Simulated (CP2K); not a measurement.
**MNDOD run of CH3OS (SMILES [O]CS)**

What is the vertical doublet–quartet gap of CH3OS at MNDOD? 

The results are computed with CP2K 2026.2.

7 further runs of the same task are left out: 6 that didn't finish, 1 set aside as unsound or not needed.

### Step 1. The structure to begin with

CH3OS: 6 atoms, total charge 0, spin state doublet. SMILES: `[O]CS`. The coordinates come from a GFN2-xTB relaxation. This is one conformer, not always the lowest.

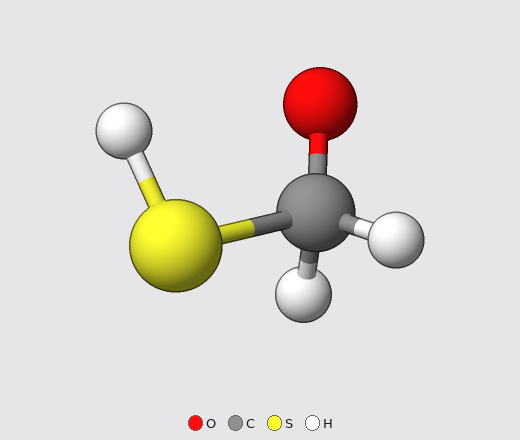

The structure, seen from a chosen angle (oxygen red, carbon grey, sulfur yellow, hydrogen white).

### Step 2. A single-point energy at MNDOD

molecule.xyz reads:

```xyz
6

O      0.748080     0.134510    -1.200400
C      0.055100    -0.435820    -0.327570
S     -0.493620     0.642700     1.183040
H      0.529070    -1.279790     0.222880
H     -0.942020    -0.818230    -0.644280
H      0.103390     1.756620     0.766330
```

calc.inp reads:

```
&FORCE_EVAL
  METHOD Quickstep
  &DFT
    CHARGE 0
    MULTIPLICITY 2
    LSD T
    &QS
      METHOD MNDOD
      EPS_DEFAULT 1.0E-10
      &SE
        &COULOMB
          CUTOFF [angstrom] 50
          RC_RANGE [angstrom] 0
        &END COULOMB
        &EXCHANGE
          CUTOFF [angstrom] 50
          RC_RANGE [angstrom] 0
        &END EXCHANGE
      &END SE
    &END QS
    &POISSON
      PERIODIC NONE
      POISSON_SOLVER ANALYTIC
    &END POISSON
    &SCF
      SCF_GUESS ATOMIC
      EPS_SCF 1.0E-06
      MAX_SCF 40
      &OT ON
        MINIMIZER CG
        PRECONDITIONER FULL_SINGLE_INVERSE
      &END OT
      &OUTER_SCF
        EPS_SCF 1.0E-06
        MAX_SCF 10
      &END OUTER_SCF
    &END SCF
    &PRINT
      &MOMENTS
        PERIODIC F
        REFERENCE COM
        MAX_MOMENT 1
      &END MOMENTS
      &MO_CUBES
        NLUMO 3
        NHOMO -1
        WRITE_CUBE F
      &END MO_CUBES
      &HIRSHFELD OFF
      &END HIRSHFELD
    &END PRINT
  &END DFT
  &SUBSYS
    &CELL
      ABC [angstrom] 11.7 13 12.4
      PERIODIC NONE
    &END CELL
    &TOPOLOGY
      COORD_FILE_NAME molecule.xyz
      COORD_FILE_FORMAT XYZ
      &CENTER_COORDINATES
      &END CENTER_COORDINATES
    &END TOPOLOGY
  &END SUBSYS
&END FORCE_EVAL

&GLOBAL
  PROJECT calc
  RUN_TYPE ENERGY
  PRINT_LEVEL MEDIUM
&END GLOBAL
```

On the command line:

```sh
$ OMP_NUM_THREADS=1 cp2k.psmp calc.inp > calc.out
```

Output:

```text
CP2K| version string:                                       CP2K version 2026.2
[...]
 GLOBAL| Method name                                                        CP2K
[...]
 GLOBAL| Run type                                                         ENERGY
[...]
                             - Atoms:                                          6
[...]
                             - Spherical basis functions:                     20
[...]
 Number of electrons:                                                         10
[...]
     1 OT CG       0.80E-01    0.0     0.17040407       -22.4311089457 -2.24E+01
[...]
    13 OT CG       0.46E+00    0.0     0.00000075       -24.9389576079 -9.04E-11
  *** SCF run converged in    13 steps ***
  Core-core repulsion energy [eV]:                            903.25880211241179
  Core Hamiltonian energy [eV]:                             -1094.14297588687509
  Two-electron integral energy [eV]:                         -975.47874935489608
  Electronic energy [eV]:                                   -1581.88235056432336
  Total energy [eV]:                                         -678.62354845191135
  Atomic reference energy [eV]:                               679.41729904968463
  Heat of formation [kcal/mol]:                                18.30432507679653
[...]
 SE_DIPOLE| Moment [Debye]         -0.02606725       1.26359149       0.71284650
 SE_DIPOLE| Derivative [a.u.]       0.00000000       0.00000000       0.00000000
 *** WARNING in qs_scf_post_se.F:140 :: Printing of MO cube files not ***
 *** implemented for Semi-Empirical method.                           ***
 ENERGY| Total FORCE_EVAL ( QS ) energy [hartree]            -24.938957607935262
[...]
```

Wall time 2.2 s (1 thread of Intel Xeon 6975P-C (Granite Rapids), shared host); peak memory 0.19 GiB.

### Step 3. The quartet, same level

molecule.xyz is that of step 2.

calc.inp reads:

```
&global
    project_name calc
    run_type ENERGY
    print_level MEDIUM
&end global

&force_eval
    method QS
    &dft
        multiplicity 4
        uks T
        # Quickstep
        &qs
            method MNDOD
            eps_default 1.0E-10
            &se
                &coulomb
                    cutoff [angstrom] 50
                    rc_range [angstrom] 0
                &end coulomb
                &exchange
                    cutoff [angstrom] 50
                    rc_range [angstrom] 0
                &end exchange
            &end se
        &end qs
        &poisson
            periodic NONE
            poisson_solver ANALYTIC
        &end poisson
        &scf
            scf_guess ATOMIC
            eps_scf 1.0E-06
            max_scf 40
            &ot
                minimizer CG
                preconditioner FULL_SINGLE_INVERSE
            &end ot
            &outer_scf
                eps_scf 1.0E-06
                max_scf 10
            &end outer_scf
        &end scf
        # extra output
        &print
            &moments
                periodic F
                reference COM
                max_moment 1
            &end moments
            &mo_cubes
                nlumo 3
                nhomo -1
                write_cube F
            &end mo_cubes
            &hirshfeld OFF
            &end hirshfeld
        &end print
    &end dft
    &subsys
        &cell
            abc 11.7 13 12.4
            periodic NONE
        &end cell
        &topology
            coord_file_name molecule.xyz
            coord_file_format XYZ
            &center_coordinates
            &end center_coordinates
        &end topology
    &end subsys
&end force_eval
```

On the command line:

```sh
$ OMP_NUM_THREADS=1 cp2k.psmp calc.inp > calc.out
```

Output:

```text
CP2K| version string:                                       CP2K version 2026.2
[...]
 GLOBAL| Method name                                                        CP2K
[...]
 GLOBAL| Run type                                                         ENERGY
[...]
                             - Atoms:                                          6
[...]
                             - Spherical basis functions:                     20
[...]
 Number of electrons:                                                         11
[...]
     1 OT CG       0.80E-01    0.0     0.19101789       -22.3215002593 -2.23E+01
[...]
    21 OT CG       0.61E+00    0.0     0.00000091       -24.8335751288 -2.18E-10
  *** SCF run converged in    21 steps ***
  Core-core repulsion energy [eV]:                            903.25880211241179
  Core Hamiltonian energy [eV]:                             -1084.11978819680780
  Two-electron integral energy [eV]:                         -989.78991855057870
  Electronic energy [eV]:                                   -1579.01474747209704
  Total energy [eV]:                                         -675.75594535968526
  Atomic reference energy [eV]:                               679.41729904968463
  Heat of formation [kcal/mol]:                                84.43282858732790
[...]
 SE_DIPOLE| Moment [Debye]          1.13500843      -0.35069835      -2.12356098
 SE_DIPOLE| Derivative [a.u.]       0.00000000       0.00000000       0.00000000
 *** WARNING in qs_scf_post_se.F:140 :: Printing of MO cube files not ***
 *** implemented for Semi-Empirical method.                           ***
 ENERGY| Total FORCE_EVAL ( QS ) energy [hartree]            -24.833575128773504
[...]
```

Wall time 2.2 s (1 thread of Intel Xeon 6975P-C (Granite Rapids), shared host); peak memory 0.19 GiB.

### Step 4. Outcome

Level: MNDOD.

| quantity | value |
| --- | --- |
| doublet: total energy | -24.93896 Eh |
| doublet: dipole moment | 1.45 D |
| doublet: heat of formation | 18.3 kcal/mol |
| quartet: total energy | -24.83358 Eh |
| quartet: dipole moment | 2.43 D |
| quartet: heat of formation | 84.4 kcal/mol |
| vertical energy of the quartet above the doublet | 2.868 eV |

At this shape the quartet lies 2.87 eV (277 kJ/mol) above the doublet.
